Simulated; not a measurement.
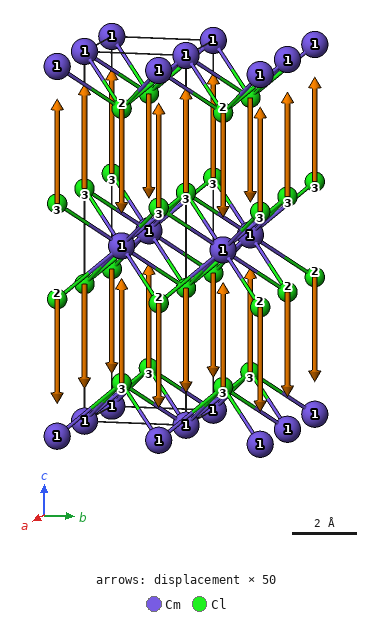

A relaxation of solid CmCl2 (built on the MoSi2 type) (coarse preliminary run). The starting structure is drawn; orange arrows show the displacements (the part carried along by the change of the cell is left out), magnified 50 times.

A ball-and-stick model of the conventional cell (2 times the calculation's cell), repeated 2 × 2 × 1 with one cell outlined, seen slightly off an axis. Lengths and directions refer to the drawn axes.

Case: volume 21.930 Å^3/atom.

All numbers below come from DFT LDA, scalar-relativistic, plane waves, PAW.

The input:
```yaml
crystal:
  lattice:
    - [-1.6659611835, 1.6659611835, 5.9260151407]
    - [1.6659611835, -1.6659611835, 5.9260151407]
    - [1.6659611835, 1.6659611835, -5.9260151407]
  atoms:
    - { symbol: Cm, position: [0.0, 0.0, 0.0], spin: 6.93 }
    - { symbol: Cl, position: [0.3709566672, 0.3709566672, 0.0] }
    - { symbol: Cl, position: [0.6290433328, 0.6290433328, 0.0] }
basis:
  ecutwfc: 420
  ecutrho_ratio: 4
kpoints:
  mp_grid: { grid: [6, 6, 6] }
hamiltonian:
  xc: lda
scf:
  occupations: { method: gaussian, width: 0.05 }
output:
  forces: true
  stress: true
  eigenvalues: true
  populations: true
magnetization:
  spin_polarized: true
relax:
  f_tol: 0.04
  max_steps: 40
  cell: { stress_tol: 0.4, fix: [volume] }
```

Launched with:
```bash
dft run input.yaml --threads 4 --pin off --max-ram 4096MiB --backend cpu --events-out ev --progress --plain --runs-dir out
```

Question: Atoms of which element are displaced furthest, and by how much?

Answer: Chlorine: up to 0.067 Å, against 0.000 Å for curium.

Question: Describe the change and its energy.

Answer: Over 2 accepted moves (3 points after the start) the energy falls by 29.0 meV per cell of the calculation. The largest force component goes from 0.36 to 0.037 eV/Å. Pressure: 2.54 GPa at the start and −0.25 GPa at the end. At 1 point the geometry stayed and the basis and grid were re-selected for the new cell (energy shift of 0.1 meV per cell of the calculation at most each time). The largest moves relative to the cell, 0.067 Å, are those of Cl2 and Cl3. Cl2 goes along −c. Cm stays in place. The drawn cell changes at constant volume: a = b 3.332 → 3.377 Å (+1.4 %), c 11.852 → 11.537 Å (−2.7 %). Some distances before and after: Cm1–Cm1 3.332 → 3.377 Å, Cm1–Cl2 2.809 → 2.850 Å. The space group stays I4/mmm (No. 139). The run may lie on a higher electronic state than the lowest, so the end point isn't shown to be the ground-state structure.

Run time: the LDA fixed-volume relaxation behind this (3 atoms in its input) took 12 s on 4 threads of Arm Neoverse N1, with a peak memory of 0.41 GiB. The host was shared with other jobs. The program was a development build.
